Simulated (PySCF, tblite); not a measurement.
# C₂H₆: fragmentation of the cation, part 3 of 4

tblite 0.8.0 and PySCF 2.14.0. Atoms count from 0.

### 20 Single point (C2H5+, multiplicity 1): wB97X-D3(BJ)/def2-TZVP

Geometry: PBE0-D3(BJ)/def2-SVP.

Job settings and geometry (Å):

```
{"job": {"kind": "sp", "xc": "wB97X", "basis": "def2-TZVP", "d3": "d3bj", "grid": 2}, "charge": 1, "multiplicity": 1}
C     -0.480499     0.319550     0.176398
C      0.710904    -0.273669    -0.186457
H     -0.855736     1.202673    -0.357592
H     -1.084286    -0.090460     0.996887
H      1.078710    -1.164813     0.339366
H      0.660170     0.684108     0.716496
H      1.308177     0.127650    -1.016145
```

The log of the run:

```text
coarse grid: 5272 points
cycle   1  E = -78.9023726263  dE =  4.578e-01  |g| = 3.179e-01  |ddm| = 1.579e+00
cycle   2  E = -78.9330827186  dE = -3.071e-02  |g| = 1.688e-01  |ddm| = 3.721e-01
cycle   3  E = -78.9394109069  dE = -6.328e-03  |g| = 1.987e-02  |ddm| = 1.108e-01
cycle   4  E = -78.9395488477  dE = -1.379e-04  |g| = 5.069e-03  |ddm| = 3.959e-02
cycle   5  E = -78.9395570260  dE = -8.178e-06  |g| = 1.038e-03  |ddm| = 8.688e-03
final grid: 49280 points
cycle   6  E = -78.9316752177  dE = -2.417e-05  |g| = 1.486e-03  |ddm| = 1.429e-02
cycle   7  E = -78.9316757363  dE = -5.186e-07  |g| = 5.809e-04  |ddm| = 1.574e-03
cycle   8  E = -78.9316758081  dE = -7.182e-08  |g| = 1.416e-04  |ddm| = 4.423e-04
cycle   9  E = -78.9316758148  dE = -6.681e-09  |g| = 2.746e-05  |ddm| = 1.330e-04
converged SCF energy = -78.9316758148
```

Run time: 0.99 s. Hardware: 1 thread of Intel Xeon Platinum 8488C, shared host.

### 21 Optimising the geometry with GFN2-xTB

This step treats C2H5+ (triplet).

Job settings and geometry (Å):

```
{"job": {"kind": "relax", "xc": "GFN2-xTB", "basis": "xTB"}, "charge": 1, "multiplicity": 3}
C     -0.464300     0.313400     0.171100
C      0.700200    -0.265000    -0.209500
H     -0.838300     1.195100    -0.354400
H     -1.086800    -0.075800     0.976300
H      1.075500    -1.168700     0.350700
H      0.649200     0.682400     0.707700
H      1.308600     0.133500    -1.027200
```

The log of the run:

```text
step      E/eV     max force
  0    -165.54058    6.383
  1    -165.74589    3.835
  2    -165.93873    2.166
  3    -166.11385    2.048
  4    -166.26282    4.593
  5    -166.53666    3.376
  6    -167.39578    2.042
  7    -167.70466    1.705
  8    -167.81542    1.590
  9    -167.93562    1.186
 10    -167.97274    0.571
 11    -168.00361    0.505
 12    -168.02199    0.633
 13    -168.05688    0.598
 14    -168.07178    0.410
 15    -168.07904    0.242
 16    -168.08201    0.150
 17    -168.08482    0.211
 18    -168.08851    0.211
 19    -168.09052    0.105
 20    -168.09106    0.063
 21    -168.09124    0.030
 22    -168.09134    0.046
 23    -168.09142    0.038
 24    -168.09146    0.016
 25    -168.09146    0.003
```

Step by step:

```
step  energy from step 0 (eV)  largest force (eV/Å)
   0                   0.0000                6.3835
   1                  -0.2053                3.8351
   2                  -0.3981                2.1659
   3                  -0.5733                2.0480
   4                  -0.7222                4.5927
   5                  -0.9961                3.3756
   6                  -1.8552                2.0424
   7                  -2.1641                1.7054
   8                  -2.2748                1.5896
   9                  -2.3950                1.1858
  10                  -2.4322                0.5705
  11                  -2.4630                0.5046
  12                  -2.4814                0.6335
  13                  -2.5163                0.5978
  14                  -2.5312                0.4104
  15                  -2.5385                0.2423
  16                  -2.5414                0.1504
  17                  -2.5442                0.2112
  18                  -2.5479                0.2107
  19                  -2.5499                0.1047
  20                  -2.5505                0.0627
  21                  -2.5507                0.0300
  22                  -2.5508                0.0455
  23                  -2.5508                0.0378
  24                  -2.5509                0.0162
  25                  -2.5509                0.0033
```

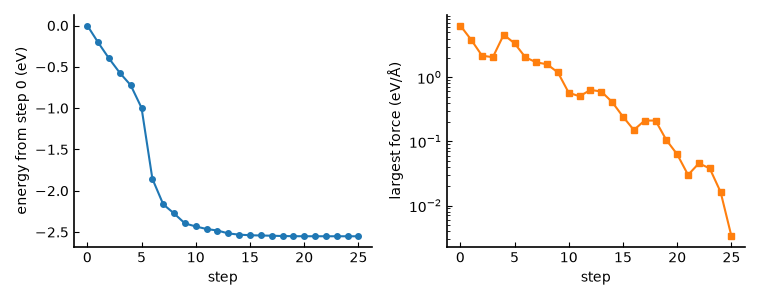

Energy and largest force along the relaxation.

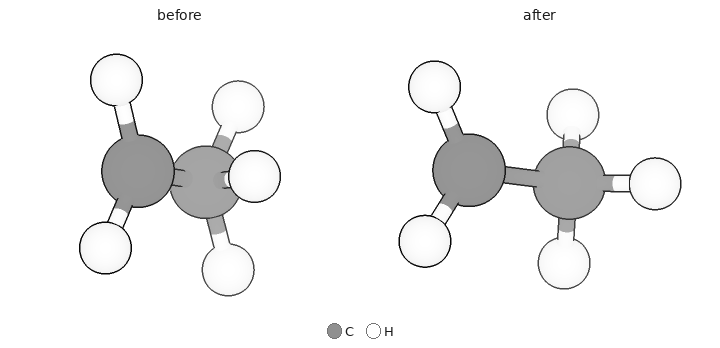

Before and after, at one scale.

Close pairs (by a distance rule), those that changed most:

```
 bond  before (Å)  after (Å)  change (Å)
C1–H5       1.320      2.129      +0.809
C0–H5       1.290      1.105      -0.185
C0–C1       1.355      1.411      +0.057
C1–H4       1.128      1.096      -0.032
C0–H3       1.090      1.114      +0.025
C0–H2       1.092      1.114      +0.022
C1–H6       1.094      1.096      +0.001
```

The end geometry stands in the next job.

### 22 Vibrational analysis with GFN2-xTB

Job settings and geometry (Å):

```
{"job": {"kind": "ir", "xc": "GFN2-xTB", "basis": "xTB"}, "charge": 1, "multiplicity": 3}
C     -0.203243     0.475934     0.363019
C      0.709104    -0.377579    -0.293642
H     -0.816629     1.072050    -0.351313
H     -1.030054    -0.085022     0.856480
H      1.110814    -1.317503     0.101210
H      0.248603     1.163791     1.100283
H      1.325513    -0.116823    -1.161239
```

The log of the run:

```text
mode    cm-1     km/mol
  1     190.5     47.93
  2     401.0    223.28
  3     618.1     93.51
  4     756.3      5.50
  5     908.3     25.57
  6    1100.3    463.25
  7    1163.9     58.76
  8    1180.2     48.82
  9    1289.4     70.18
 10    1341.1     25.70
 11    2668.4    107.09
 12    2748.9    131.56
 13    2809.4    248.04
 14    2816.8     40.85
 15    2891.8    153.74
ZPE 136.879  H(298)-E 150.109  G(298)-E 73.131 kJ/mol  S 258.19 J/(mol K)
```

Which atoms move in the most intense modes:

```
cm⁻¹  km/mol                               atoms
 401   223.3           H4 38 %, H6 37 %, C1 22 %
 618    93.5           H4 36 %, H6 36 %, C1 11 %
1100   463.2  H4 34 %, H6 34 %, H3 12 %, H2 12 %
1289    70.2  H5 40 %, H3 21 %, H2 20 %, C1 13 %
2668   107.1                    H2 46 %, H3 46 %
2749   131.6                    H3 46 %, H2 45 %
2809   248.0                    H4 46 %, H6 45 %
2892   153.7                    H6 47 %, H4 47 %
```

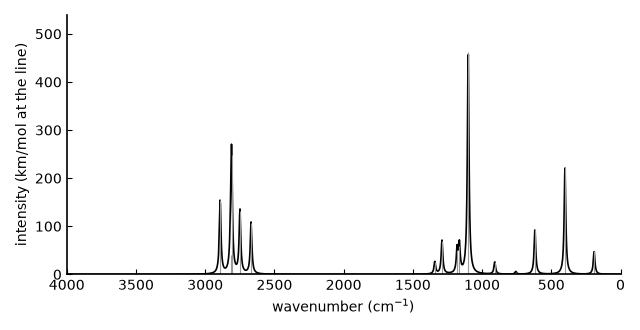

The infrared spectrum from these modes, unscaled. Lines are broadened to a width of 14 cm⁻¹ (Lorentzian).

### 23 Relaxing the molecule at PBE0-D3(BJ)/def2-SVP

This step treats C2H5+ (triplet).

Settings changed since step 22:

```diff
@@ -1,2 +1,2 @@
-{"job": {"kind": "ir", "xc": "GFN2-xTB", "basis": "xTB"}, "charge": 1, "multiplicity": 3}
+{"job": {"xc": "PBE0", "basis": "def2-SVP", "d3": "d3bj", "grid": 1, "kind": "geom"}, "charge": 1, "multiplicity": 3}
 C     -0.203243     0.475934     0.363019
```

The log of the run:

```text
step   0  E = -78.55596931  max force = 0.051060
step   1  E = -78.56439724  max force = 0.012188
step   2  E = -78.56534561  max force = 0.005849
step   3  E = -78.56605009  max force = 0.005293
step   4  E = -78.56624140  max force = 0.005389
step   5  E = -78.56642583  max force = 0.000957
step   6  E = -78.56647987  max force = 0.001638
step   7  E = -78.56649520  max force = 0.000833
step   8  E = -78.56649787  max force = 0.000175
optimisation converged
```

Wall time 7.7 s (1 thread of Intel Xeon Platinum 8488C, shared host).

Step by step:

```csv
step,energy from step 0 (eV),largest force component (eV/Å)
0,0.0000,2.6256
1,-0.2293,0.6267
2,-0.2551,0.3008
3,-0.2743,0.2722
4,-0.2795,0.2771
5,-0.2845,0.0492
6,-0.2860,0.0842
7,-0.2864,0.0428
8,-0.2865,0.0090
```

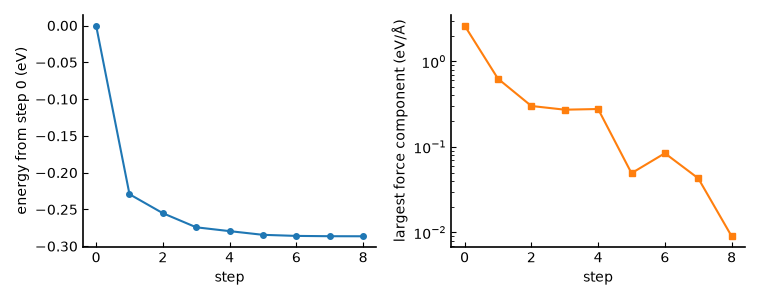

Energy and largest force along the relaxation.

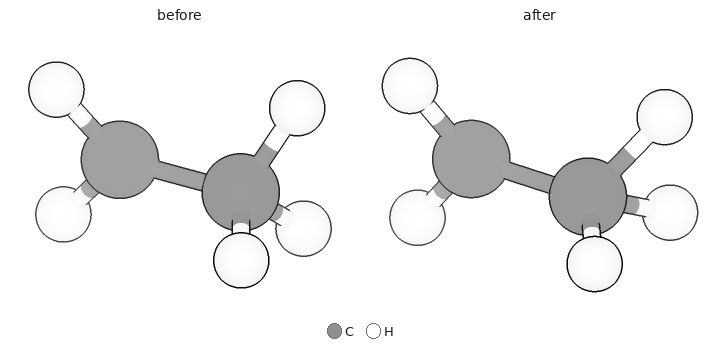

The geometry before (left) and after (right).

Close pairs (by a distance rule), those that changed most:

| bond | before (Å) | after (Å) | change (Å) |
| --- | --- | --- | --- |
| C0–H2 | 1.114 | 1.176 | +0.062 |
| C0–H3 | 1.114 | 1.176 | +0.062 |
| C1–H6 | 1.096 | 1.115 | +0.019 |
| C1–H4 | 1.096 | 1.115 | +0.019 |
| C0–C1 | 1.411 | 1.413 | +0.002 |
| C0–H5 | 1.105 | 1.104 | -0.001 |

The next job starts from the end point, and lists it.

| at the end point | value |
| --- | --- |
| point group (found at 0.08 Å tolerance) | Cs |
| rotational constants (GHz, main isotopes) | 104.9, 22.572, 22.192 |
| ⟨S²⟩ | 2.004 |

### 24 Harmonic vibrations (C₂H₅+ (triplet)): PBE0-D3(BJ)/def2-SVP

Job settings and geometry (Å):

```
{"job": {"xc": "PBE0", "basis": "def2-SVP", "d3": "d3bj", "grid": 2, "kind": "hessian"}, "charge": 1, "multiplicity": 3}
C     -0.094586     0.482854     0.387781
C      0.742148    -0.405371    -0.324803
H     -0.968723     0.966381    -0.233267
H     -1.136753     0.046499     0.713909
H      1.118022    -1.362512     0.105658
H      0.296912     1.190111     1.139980
H      1.346946    -0.093040    -1.207731
```

The log of the run:

```text
coarse grid: 5272 points
cycle   1  E = -78.5338881215  dE =  3.385e-01  |g| = 1.549e-01  |ddm| = 1.670e+00
cycle   2  E = -78.5411326697  dE = -7.245e-03  |g| = 1.452e-01  |ddm| = 3.524e-01
cycle   3  E = -78.5535099861  dE = -1.238e-02  |g| = 4.505e-02  |ddm| = 1.814e-01
cycle   4  E = -78.5545920547  dE = -1.082e-03  |g| = 8.093e-03  |ddm| = 3.935e-02
cycle   5  E = -78.5546399193  dE = -4.786e-05  |g| = 2.859e-03  |ddm| = 1.309e-02
cycle   6  E = -78.5546458746  dE = -5.955e-06  |g| = 1.246e-03  |ddm| = 3.921e-03
final grid: 49280 points
cycle   7  E = -78.5665192647  dE = -7.764e-06  |g| = 1.232e-03  |ddm| = 5.063e-03
cycle   8  E = -78.5665194543  dE = -1.896e-07  |g| = 1.158e-03  |ddm| = 2.281e-03
cycle   9  E = -78.5665202161  dE = -7.618e-07  |g| = 9.031e-05  |ddm| = 1.131e-03
cycle  10  E = -78.5665202211  dE = -5.001e-09  |g| = 7.209e-05  |ddm| = 1.542e-04
cycle  11  E = -78.5665202242  dE = -3.176e-09  |g| = 1.928e-05  |ddm| = 8.423e-05
cycle  12  E = -78.5665202246  dE = -3.973e-10  |g| = 5.532e-06  |ddm| = 3.390e-05
cycle  13  E = -78.5665202247  dE = -2.808e-11  |g| = 1.370e-06  |ddm| = 9.860e-06
converged SCF energy = -78.5665202247

mode    cm-1
  1     320.5
  2     363.5
  3     525.1
  4     631.4
  5     746.3
  6     859.1
  7     944.9
  8    1158.4
  9    1320.6
 10    1415.1
 11    2298.8
 12    2572.7
 13    2974.1
 14    3001.2
 15    3128.5
ZPE 133.145  H(298)-E 146.560  G(298)-E 69.663 kJ/mol  S 257.91 J/(mol K)
```

It took 31 s on 1 thread of Intel Xeon Platinum 8488C, shared host; peak memory 0.85 GiB.

Zero-point energy 133.15 kJ/mol (xTB gave 136.88).

### 25 Single point (C₂H₅+ (triplet)): wB97X-D3(BJ)/def2-TZVP

Geometry: PBE0-D3(BJ)/def2-SVP.

Settings changed since step 24:

```diff
@@ -1,2 +1,2 @@
-{"job": {"xc": "PBE0", "basis": "def2-SVP", "d3": "d3bj", "grid": 2, "kind": "hessian"}, "charge": 1, "multiplicity": 3}
+{"job": {"kind": "sp", "xc": "wB97X", "basis": "def2-TZVP", "d3": "d3bj", "grid": 2}, "charge": 1, "multiplicity": 3}
 C     -0.094586     0.482854     0.387781
```

The log of the run:

```text
coarse grid: 5272 points
cycle   1  E = -78.7496712123  dE =  4.204e-01  |g| = 2.301e-01  |ddm| = 1.177e+00
cycle   2  E = -78.7832373508  dE = -3.357e-02  |g| = 1.351e-01  |ddm| = 2.815e-01
cycle   3  E = -78.7918710239  dE = -8.634e-03  |g| = 3.037e-02  |ddm| = 8.692e-02
cycle   4  E = -78.7924917839  dE = -6.208e-04  |g| = 8.180e-03  |ddm| = 3.227e-02
cycle   5  E = -78.7925672795  dE = -7.550e-05  |g| = 3.993e-03  |ddm| = 1.073e-02
cycle   6  E = -78.7925876342  dE = -2.035e-05  |g| = 1.469e-03  |ddm| = 4.324e-03
cycle   7  E = -78.7925935512  dE = -5.917e-06  |g| = 6.781e-04  |ddm| = 2.634e-03
final grid: 49280 points
cycle   8  E = -78.7859025916  dE = -1.603e-05  |g| = 9.544e-04  |ddm| = 8.054e-03
cycle   9  E = -78.7859033385  dE = -7.469e-07  |g| = 4.473e-04  |ddm| = 9.651e-04
cycle  10  E = -78.7859035264  dE = -1.879e-07  |g| = 2.005e-04  |ddm| = 4.360e-04
cycle  11  E = -78.7859036209  dE = -9.453e-08  |g| = 9.252e-05  |ddm| = 3.231e-04
cycle  12  E = -78.7859036563  dE = -3.534e-08  |g| = 2.443e-05  |ddm| = 3.056e-04
cycle  13  E = -78.7859036584  dE = -2.087e-09  |g| = 1.710e-05  |ddm| = 5.462e-05
converged SCF energy = -78.7859036584
```

It took 2.2 s on 1 thread of Intel Xeon Platinum 8488C, shared host.

### 26 Geometry optimisation with GFN2-xTB

This step treats C₂H₄+ (doublet), labelled `[CH+]C` (the label fixes atoms and charge, not where charge and spin sit).

Job settings and geometry (Å):

```
{"job": {"kind": "relax", "xc": "GFN2-xTB", "basis": "xTB"}, "charge": 1, "multiplicity": 2}
C     -0.733900     0.097500    -0.027800
C      0.744000    -0.090300    -0.012700
H     -1.189100    -0.097600     0.964200
H      1.016400    -1.114500     0.275800
H      1.235700     0.571900     0.745100
H      1.200100     0.092700    -0.982100
```

The log of the run:

```text
step      E/eV     max force
  0    -153.42666    5.369
  1    -153.84256    1.973
  2    -153.93334    1.397
  3    -154.00572    1.027
  4    -154.04100    0.545
  5    -154.05915    0.438
  6    -154.06950    0.312
  7    -154.07742    0.354
  8    -154.08688    0.462
  9    -154.10032    0.467
 10    -154.11440    0.419
 11    -154.12507    0.242
 12    -154.12873    0.167
 13    -154.13103    0.203
 14    -154.13701    0.349
 15    -154.14112    0.343
 16    -154.14793    0.257
 17    -154.15495    0.328
 18    -154.15999    0.327
 19    -154.16431    0.294
 20    -154.16869    0.146
 21    -154.17084    0.127
 22    -154.17201    0.135
 23    -154.17387    0.109
 24    -154.17429    0.059
 25    -154.17443    0.041
 26    -154.17456    0.047
 27    -154.17491    0.084
 28    -154.17563    0.144
 29    -154.17682    0.204
 30    -154.17814    0.198
 31    -154.17976    0.097
 32    -154.18041    0.089
 33    -154.18082    0.103
 34    -154.18173    0.116
 35    -154.18274    0.071
 36    -154.18330    0.041
 37    -154.18336    0.012
 38    -154.18337    0.006
```

The steps of the relaxation: (not every step is listed)

```
step  energy from step 0 (eV)  largest force (eV/Å)
   0                   0.0000                5.3690
   1                  -0.4159                1.9734
   2                  -0.5067                1.3970
   3                  -0.5791                1.0266
   4                  -0.6143                0.5453
   5                  -0.6325                0.4379
   6                  -0.6428                0.3124
   7                  -0.6508                0.3544
   8                  -0.6602                0.4615
  10                  -0.6877                0.4194
  12                  -0.7021                0.1668
  14                  -0.7104                0.3493
  16                  -0.7213                0.2568
  18                  -0.7333                0.3271
  20                  -0.7420                0.1460
  22                  -0.7454                0.1350
  24                  -0.7476                0.0586
  26                  -0.7479                0.0471
  28                  -0.7490                0.1443
  30                  -0.7515                0.1984
  32                  -0.7537                0.0892
  33                  -0.7542                0.1033
  34                  -0.7551                0.1159
  35                  -0.7561                0.0714
  36                  -0.7566                0.0412
  37                  -0.7567                0.0120
  38                  -0.7567                0.0064
```

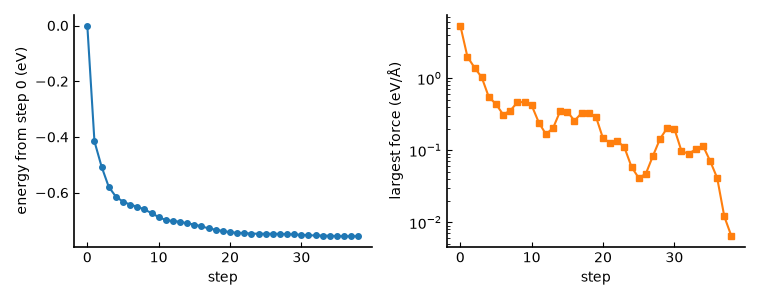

Energy and largest force along the relaxation.

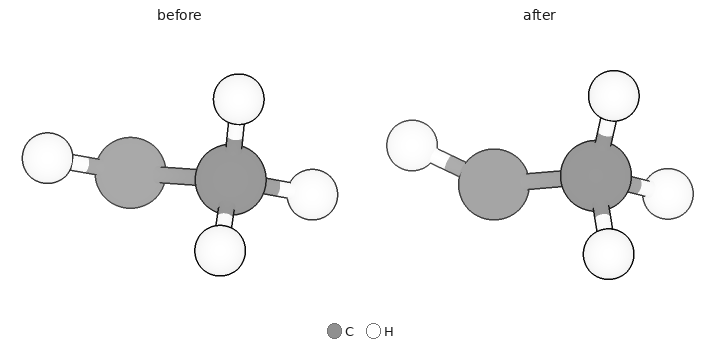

The geometry before (left) and after (right).

Close pairs (by a distance rule), those that changed most:

| bond | before (Å) | after (Å) | change (Å) |
| --- | --- | --- | --- |
| C0–C1 | 1.490 | 1.346 | -0.143 |
| C0–H2 | 1.109 | 1.076 | -0.033 |
| C1–H5 | 1.087 | 1.116 | +0.029 |
| C1–H3 | 1.098 | 1.116 | +0.017 |
| C1–H4 | 1.120 | 1.109 | -0.011 |

The final coordinates are the input of the step that follows.

### 27 Vibrational analysis with GFN2-xTB

Job settings and geometry (Å):

```
{"job": {"kind": "ir", "xc": "GFN2-xTB", "basis": "xTB"}, "charge": 1, "multiplicity": 2}
C     -0.571507    -0.176038     0.229828
C      0.764942    -0.096126     0.087111
H     -1.455425     0.155695     0.746038
H      1.201045    -1.122017     0.132278
H      1.324447     0.595042     0.750004
H      1.009690     0.103185    -0.982892
```

The log of the run:

```text
mode    cm-1     km/mol
  1     250.2    334.68
  2     566.5    129.98
  3     788.2      3.65
  4     880.8     17.59
  5    1045.6    267.89
  6    1084.9    123.90
  7    1230.9     96.44
  8    1498.9    101.58
  9    2675.1    140.69
 10    2751.5    102.62
 11    2773.9     83.70
 12    3080.7    115.98
ZPE 111.415  H(298)-E 123.648  G(298)-E 50.315 kJ/mol  S 245.96 J/(mol K)
```

The strongest bands and the atoms that carry them (share of the mass-weighted mode):

```
cm⁻¹  km/mol                      atoms
 250   334.7  H2 38 %, H3 26 %, H5 26 %
 566   130.0           H2 79 %, C0 11 %
1046   267.9           H3 46 %, H5 46 %
1085   123.9  H4 55 %, H5 16 %, H3 16 %
1499   101.6           C1 50 %, C0 42 %
2675   140.7           H3 47 %, H5 46 %
2752   102.6  H4 51 %, H5 20 %, H3 20 %
3081   116.0                    H2 90 %
```

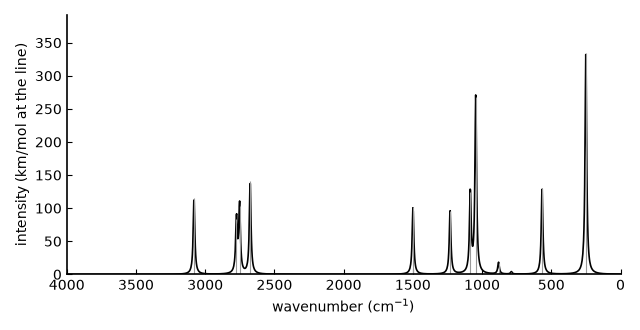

The infrared spectrum from these modes, unscaled. Lines are broadened to a width of 14 cm⁻¹ (Lorentzian).

### 28 Geometry optimisation at PBE0-D3(BJ)/def2-SVP

This step treats C2H4+ (doublet), labelled `[CH+]C` (the label fixes atoms and charge, not where charge and spin sit).

Settings changed since step 27:

```diff
@@ -1,2 +1,2 @@
-{"job": {"kind": "ir", "xc": "GFN2-xTB", "basis": "xTB"}, "charge": 1, "multiplicity": 2}
+{"job": {"xc": "PBE0", "basis": "def2-SVP", "d3": "d3bj", "grid": 1, "kind": "geom"}, "charge": 1, "multiplicity": 2}
 C     -0.571507    -0.176038     0.229828
```

The log of the run:

```text
step   0  E = -78.00024711  max force = 0.033041
step   1  E = -78.00234975  max force = 0.003410
step   2  E = -78.00240887  max force = 0.000571
step   3  E = -78.00241049  max force = 0.000066
optimisation converged
```

Run time: 2.7 s. Hardware: 1 thread of Intel Xeon Platinum 8488C, shared host.

Relaxation path:

```csv
step,energy from step 0 (eV),largest force component (eV/Å)
0,0.0000,1.6990
1,-0.0572,0.1753
2,-0.0588,0.0294
3,-0.0589,0.0034
```

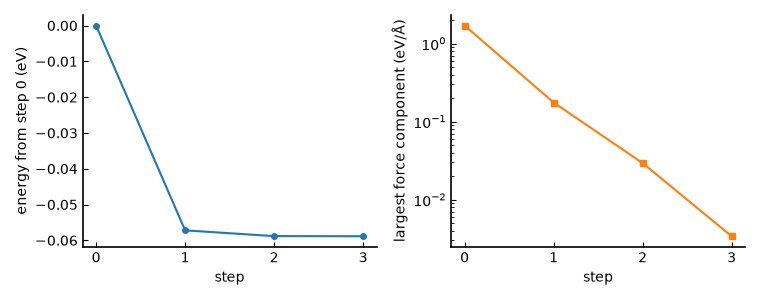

Energy and force, step by step.

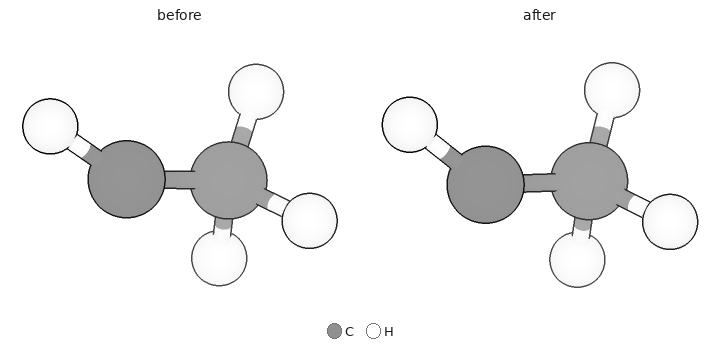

The geometry before (left) and after (right).

Close pairs (by a distance rule), those that changed most:

```
 bond  before (Å)  after (Å)  change (Å)
C0–C1       1.346      1.381      +0.035
C0–H2       1.076      1.104      +0.028
C1–H5       1.116      1.125      +0.009
C1–H3       1.116      1.124      +0.009
C1–H4       1.109      1.107      -0.002
```

The final coordinates are the input of the step that follows.

| at the end point | value |
| --- | --- |
| point group (found at 0.08 Å tolerance) | Cs |
| rotational constants (GHz, main isotopes) | 137.8, 26.771, 25.728 |
| ⟨S²⟩ | 0.755 |

[end of part 3 of 4]
